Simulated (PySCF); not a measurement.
**2-ethylfuran: a tour of settings**

Which settings matter for 2-ethylfuran (`CCc1ccco1`)?

Programs: PySCF 2.14.0, with density-fitted response routines of our own. Each step states its level of theory. These are calculated values for one molecule, in the gas phase or a continuum, unless marked as measured. Atoms are numbered from 0 throughout.

## 1. The starting structure

15 atoms, charge 0, multiplicity 1; geometry from: GFN2-xTB.

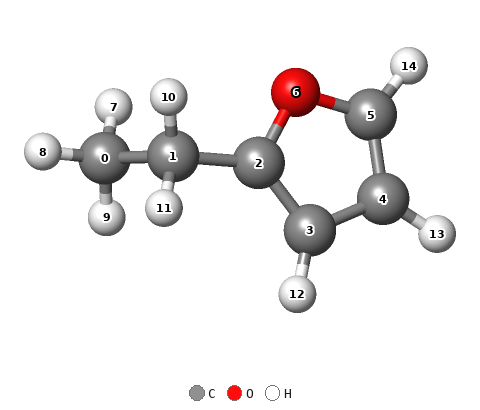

As it starts; carbon grey, oxygen red, hydrogen white, atoms numbered; sticks join atoms by distance.

## 2. Nuclear shieldings: PBE0/pcSseg-1

What the job is given:

```
{"job": {"kind": "nmr", "xc": "PBE0", "basis": "pcSseg-1"}, "charge": 0, "multiplicity": 1}
C     -2.148768    -0.277174    -0.392227
C     -1.228040     0.399382     0.626757
C      0.208268     0.221417     0.269248
C      1.133086    -0.699924     0.663308
C      2.328193    -0.388574    -0.031696
C      2.039839     0.695508    -0.797748
O      0.760433     1.071248    -0.623500
H     -1.976876     0.131381    -1.384988
H     -3.190087    -0.113476    -0.125283
H     -1.960055    -1.347718    -0.421541
H     -1.453444     1.467073     0.660765
H     -1.399796    -0.026039     1.616421
H      0.984656    -1.497104     1.362489
H      3.265921    -0.900890     0.035803
H      2.632255     1.272879    -1.479720
```

With the program's defaults for keys left out, this is: GIAO PBE0/pcSseg-1 NMR shielding, non-relativistic, gas phase.

On the command line:

```sh
$ OMP_NUM_THREADS=1 python probes_run.py task.json out
```

The driver reads the jobs from task.json and runs them one after another.

Output:

```text
coarse grid: 12568 points
cycle   1  E = -308.1525586515  dE =  1.201e+00  |g| = 4.815e-01  |ddm| = 3.509e+00
cycle   2  E = -308.1399642585  dE =  1.259e-02  |g| = 5.654e-01  |ddm| = 7.923e-01
cycle   3  E = -308.2053725849  dE = -6.541e-02  |g| = 7.225e-02  |ddm| = 3.854e-01
cycle   4  E = -308.2061987884  dE = -8.262e-04  |g| = 3.067e-02  |ddm| = 5.888e-02
cycle   5  E = -308.2063715997  dE = -1.728e-04  |g| = 9.166e-03  |ddm| = 2.590e-02
cycle   6  E = -308.2063861008  dE = -1.450e-05  |g| = 4.662e-03  |ddm| = 1.173e-02
cycle   7  E = -308.2063913936  dE = -5.293e-06  |g| = 5.166e-04  |ddm| = 4.186e-03
final grid: 121432 points
cycle   8  E = -308.2590161253  dE = -2.752e-05  |g| = 1.140e-02  |ddm| = 3.047e-02
cycle   9  E = -308.2589851533  dE =  3.097e-05  |g| = 1.736e-02  |ddm| = 1.762e-02
cycle  10  E = -308.2590413106  dE = -5.616e-05  |g| = 2.336e-03  |ddm| = 1.123e-02
cycle  11  E = -308.2590425576  dE = -1.247e-06  |g| = 2.997e-04  |ddm| = 2.090e-03
cycle  12  E = -308.2590425737  dE = -1.613e-08  |g| = 1.512e-04  |ddm| = 3.507e-04
cycle  13  E = -308.2590425794  dE = -5.642e-09  |g| = 2.556e-05  |ddm| = 1.404e-04
cycle  14  E = -308.2590425795  dE = -1.230e-10  |g| = 1.265e-05  |ddm| = 3.276e-05
converged SCF energy = -308.2590425795

GIAO shielding tensors (ppm)
atom      isotropic    diamagn.    paramagn.     s11        s22        s33       span
  0 C      167.856     246.476     -78.621    154.365    162.938    186.265     31.900
  1 C      160.075     244.765     -84.691    147.703    158.424    174.097     26.395
  2 C       23.165     257.644    -234.479    -56.868     27.309     99.054    155.922
  3 C       74.770     253.800    -179.030     -8.004     74.635    157.679    165.683
  4 C       69.317     257.310    -187.993    -19.355     66.678    160.627    179.982
  5 C       41.681     250.718    -209.036    -35.471     52.930    107.584    143.055
  6 O       30.367     398.394    -368.028   -104.670    -46.538    242.309    346.979
  7 H       30.346      29.783       0.563     25.692     29.793     35.554      9.861
  8 H       30.492      28.022       2.470     26.477     27.099     37.900     11.424
  9 H       30.668      29.952       0.716     26.443     29.554     36.006      9.564
 10 H       28.947      29.394      -0.447     24.802     27.871     34.168      9.365
 11 H       29.035      30.271      -1.236     24.365     28.343     34.398     10.033
 12 H       25.393      33.725      -8.332     22.978     25.304     27.897      4.919
 13 H       25.148      31.261      -6.113     23.387     25.685     26.372      2.985
 14 H       24.300      29.921      -5.621     21.433     25.283     26.184      4.751
```

It took 13 s on 1 thread, shared host.

The references, computed at this level on geometries of the same kind, shield at (ppm): 1H TMS 31.72, 13C TMS 186.9, 17O H2O 336.1. Their shielding less the atom's gives the shift. The references are single molecules in the gas phase, so shifts against H2O, NH3, PH3, H3PO4 or CFCl3 are not on the usual liquid scales and can be off by tens of ppm. Atoms listed in one row are averaged.

| atoms | environment | σ (ppm) | δ (ppm) | δ scaled to CDCl3 |
| --- | --- | --- | --- | --- |
| C2 | substituted aromatic carbon next to the ring oxygen | 23.2 | 163.8 | 157.9 |
| C5 | aromatic CH next to the ring oxygen | 41.7 | 145.2 | 139.8 |
| C4 | aromatic CH | 69.3 | 117.6 | 112.9 |
| C3 | aromatic CH | 74.8 | 112.2 | 107.5 |
| C1 | sp3 CH2 on an aromatic ring | 160.1 | 26.9 | 24.3 |
| C0 | methyl carbon | 167.9 | 19.1 | 16.7 |
| H14 | hydrogen on an aromatic CH next to the ring oxygen | 24.30 | 7.42 | 7.10 |
| H13 | hydrogen on an aromatic CH | 25.15 | 6.57 | 6.30 |
| H12 | hydrogen on an aromatic CH | 25.39 | 6.32 | 6.07 |
| H10, H11 | hydrogen on an sp3 CH2 on an aromatic ring | 28.99 | 2.73 | 2.68 |
| H7, H8, H9 | hydrogen on a methyl carbon | 30.50 | 1.21 | 1.25 |
| O6 | aromatic ring oxygen | 30.4 | 305.7 | – |

The scaled column applies a straight-line fit of computed shieldings to shifts measured in CDCl3 (root-mean-square error 0.16 ppm for H, 1.9 ppm for C).

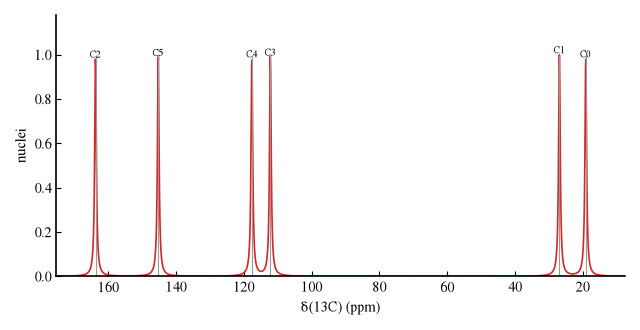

13C lines at the computed shifts, without couplings. Lines are broadened to a width of 0.58 ppm (Lorentzian).

The run also stored atomic charges by several schemes (e):

| atoms | Mulliken | IAO | Hirshfeld | ESP fit |
| --- | --- | --- | --- | --- |
| C0 | -0.27 | -0.41 | -0.12 | -0.11 |
| C1 | -0.15 | -0.27 | -0.07 | 0.04 |
| C2 | 0.12 | 0.17 | 0.07 | 0.08 |
| C3 | -0.17 | -0.24 | -0.10 | -0.24 |
| C4 | -0.15 | -0.22 | -0.09 | -0.27 |
| C5 | 0.15 | -0.01 | 0.00 | -0.09 |
| O6 | -0.38 | -0.24 | -0.06 | -0.13 |

ESP fit charges:

C0 -0.11; C1 0.04; C2 0.08; C3 -0.24; C4 -0.27; C5 -0.09; O6 -0.13; H7 0.05; H8 0.03; H9 0.04; H10 0.03; H11 0.03; H12 0.18; H13 0.19; H14 0.17

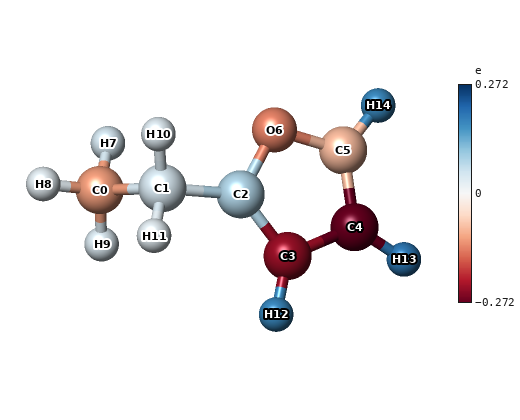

ESP fit charges, as colours on the atoms.

Mayer bond orders: C0–C1 1.04, C1–C2 1.04, C2–C3 1.56, C3–C4 1.26, C4–C5 1.61, C5–O6 1.09, O6–C2 1.05.

Ring of atoms C2, C3, C4, C5, O6: NICS(0) -11.8, NICS(1) -10.2, NICS(1)zz -26.2 ppm (means of both faces).

## 3. Ultraviolet spectrum: PBE0/def2-SVPD

Settings changed since step 2:

```diff
@@ -1,2 +1,2 @@
-{"job": {"kind": "nmr", "xc": "PBE0", "basis": "pcSseg-1"}, "charge": 0, "multiplicity": 1}
+{"job": {"kind": "uv", "xc": "PBE0", "basis": "def2-SVPD", "nstates": 6, "ntriplets": 2}, "charge": 0, "multiplicity": 1}
 C     -2.148768    -0.277174    -0.392227
```

Method: TDDFT PBE0/def2-SVPD, vertical, gas phase, core orbitals frozen in the response.

Output:

```text
coarse grid: 12568 points
cycle   1  E = -307.9859757311  dE =  1.135e+00  |g| = 4.596e-01  |ddm| = 7.531e+00
cycle   2  E = -307.9721669112  dE =  1.381e-02  |g| = 5.462e-01  |ddm| = 1.514e+00
cycle   3  E = -308.0365100832  dE = -6.434e-02  |g| = 6.850e-02  |ddm| = 7.039e-01
cycle   4  E = -308.0372653724  dE = -7.553e-04  |g| = 3.059e-02  |ddm| = 1.403e-01
cycle   5  E = -308.0374458766  dE = -1.805e-04  |g| = 9.126e-03  |ddm| = 4.959e-02
cycle   6  E = -308.0374606894  dE = -1.481e-05  |g| = 4.617e-03  |ddm| = 2.914e-02
cycle   7  E = -308.0374660636  dE = -5.374e-06  |g| = 4.236e-04  |ddm| = 9.434e-03
final grid: 121432 points
cycle   8  E = -308.0889197537  dE = -2.869e-05  |g| = 1.054e-02  |ddm| = 1.383e-01
cycle   9  E = -308.0888919079  dE =  2.785e-05  |g| = 1.605e-02  |ddm| = 3.236e-02
cycle  10  E = -308.0889426817  dE = -5.077e-05  |g| = 2.223e-03  |ddm| = 1.925e-02
cycle  11  E = -308.0889438607  dE = -1.179e-06  |g| = 2.878e-04  |ddm| = 4.611e-03
cycle  12  E = -308.0889438771  dE = -1.643e-08  |g| = 1.372e-04  |ddm| = 8.468e-04
cycle  13  E = -308.0889438817  dE = -4.650e-09  |g| = 2.586e-05  |ddm| = 2.981e-04
cycle  14  E = -308.0889438819  dE = -1.293e-10  |g| = 1.342e-05  |ddm| = 8.479e-05
converged SCF energy = -308.0889438819

Static polarisability (au): isotropic 71.809, principal 54.532 70.258 90.636

Singlet excitations
state   eV       nm        f      main configurations
  1   5.9477    208.5   0.16795   H->L 0.74, H->L+1 0.24
  2   6.1856    200.4   0.10235   H->L+1 0.69, H->L 0.23
  3   6.6566    186.3   0.01716   H->L+2 0.84
  4   6.8399    181.3   0.01082   H->L+4 0.38, H-1->L 0.31, H->L+5 0.16
  5   6.9992    177.1   0.00204   H->L+3 0.45, H->L+4 0.41, H->L+5 0.10
  6   7.1508    173.4   0.00954   H->L+5 0.45, H->L+3 0.38, H->L+4 0.10

Triplet excitations (Tamm-Dancoff, eV): 3.9458 5.3600
```

It took 18 s on 1 thread, shared host.

Frontier orbitals and where they lie:

| orbital | eV | atoms |
| --- | --- | --- |
| HOMO−3 | -10.08 | C0 27 %, C1 20 %, H7 13 % |
| HOMO−2 | -9.77 | C1 22 %, C0 19 %, H10 11 % |
| HOMO−1 | -8.01 | C4 29 %, C3 27 %, O6 23 % |
| HOMO | -6.30 | C5 26 %, C2 24 %, C3 16 % |
| LUMO | 0.34 | C5 18 %, C2 17 %, O6 16 % |
| LUMO+1 | 0.89 | C0 14 %, C1 11 %, C3 11 % |
| LUMO+2 | 1.45 | C5 19 %, C4 19 %, H14 14 % |

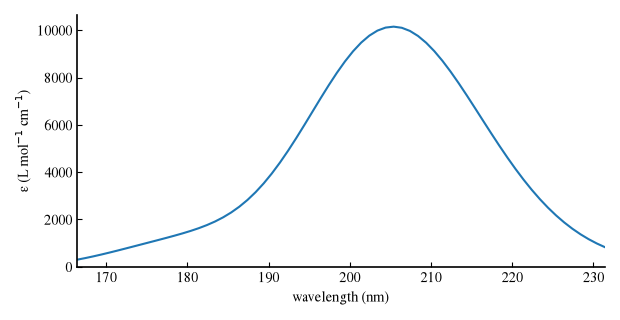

Absorption spectrum: each of the 6 states is a Gaussian band of 0.4 eV half-width at 1/e. Beyond the last state computed it falls off for lack of states.

Ground-state properties from the same run:

| property | computed |
| --- | --- |
| dipole moment (D) | 0.63 |
| polarisability (Å³) | 10.64 |
| HOMO–LUMO gap (eV) | 6.64 |
| −ε(HOMO) (eV) | 6.30 |

## 4. NMR shieldings: HSE06/6-311+G(2d,p)

Settings changed since step 3:

```diff
@@ -1,2 +1,2 @@
-{"job": {"kind": "uv", "xc": "PBE0", "basis": "def2-SVPD", "nstates": 6, "ntriplets": 2}, "charge": 0, "multiplicity": 1}
+{"job": {"kind": "nmr", "xc": "HSE06", "basis": "6-311+G(2d,p)", "pop": true, "scf": {"aux": "def2-universal-jkfit"}}, "charge": 0, "multiplicity": 1}
 C     -2.148768    -0.277174    -0.392227
```

With the program's defaults for keys left out, this is: GIAO HSE06/6-311+G(2d,p) NMR shielding, non-relativistic, gas phase.

Output:

```text
final grid: 121432 points
cycle   1  E = -308.3436529781  dE =  1.147e+00  |g| = 5.260e-01  |ddm| = 4.000e+00
cycle   2  E = -308.3099334207  dE =  3.372e-02  |g| = 6.762e-01  |ddm| = 1.232e+00
cycle   3  E = -308.4065116644  dE = -9.658e-02  |g| = 8.963e-02  |ddm| = 7.460e-01
cycle   4  E = -308.4076179495  dE = -1.106e-03  |g| = 4.460e-02  |ddm| = 9.277e-02
cycle   5  E = -308.4079715143  dE = -3.536e-04  |g| = 1.470e-02  |ddm| = 5.497e-02
cycle   6  E = -308.4080154659  dE = -4.395e-05  |g| = 6.053e-03  |ddm| = 2.049e-02
cycle   7  E = -308.4080247857  dE = -9.320e-06  |g| = 5.058e-04  |ddm| = 6.398e-03
cycle   8  E = -308.4080248307  dE = -4.495e-08  |g| = 1.865e-04  |ddm| = 1.112e-03
cycle   9  E = -308.4080248313  dE = -6.694e-10  |g| = 4.266e-05  |ddm| = 2.994e-04
cycle  10  E = -308.4080248317  dE = -3.395e-10  |g| = 2.020e-05  |ddm| = 7.515e-05
converged SCF energy = -308.4080248317

GIAO shielding tensors (ppm)
atom      isotropic    diamagn.    paramagn.     s11        s22        s33       span
  0 C      170.433     245.988     -75.554    157.011    165.571    188.718     31.707
  1 C      161.545     245.805     -84.259    149.188    160.345    175.103     25.915
  2 C       24.639     250.347    -225.708    -54.776     28.639    100.054    154.830
  3 C       78.360     256.855    -178.495     -3.541     78.449    160.170    163.711
  4 C       72.623     255.035    -182.412    -16.047     70.796    163.120    179.167
  5 C       44.949     253.055    -208.106    -31.991     56.301    110.537    142.529
  6 O       33.620     391.869    -358.249    -96.578    -41.814    239.253    335.831
  7 H       30.660      31.016      -0.355     26.197     30.106     35.679      9.483
  8 H       30.749      29.632       1.117     26.900     27.554     37.792     10.893
  9 H       31.010      31.479      -0.469     26.937     29.959     36.134      9.197
 10 H       29.139      32.259      -3.120     25.244     28.084     34.090      8.846
 11 H       29.208      32.472      -3.264     24.701     28.734     34.188      9.487
 12 H       25.674      32.647      -6.972     23.505     25.069     28.450      4.946
 13 H       25.373      29.031      -3.658     23.784     25.774     26.562      2.778
 14 H       24.462      29.796      -5.333     21.766     25.479     26.142      4.376
```

Wall time 38 s (1 thread, shared host).

In short: δ C2 163.6, C5 143.3, C4 115.6, C3 109.9, H14 7.52, H13 6.61 ppm.

(Part 1 of 2 ends here.)
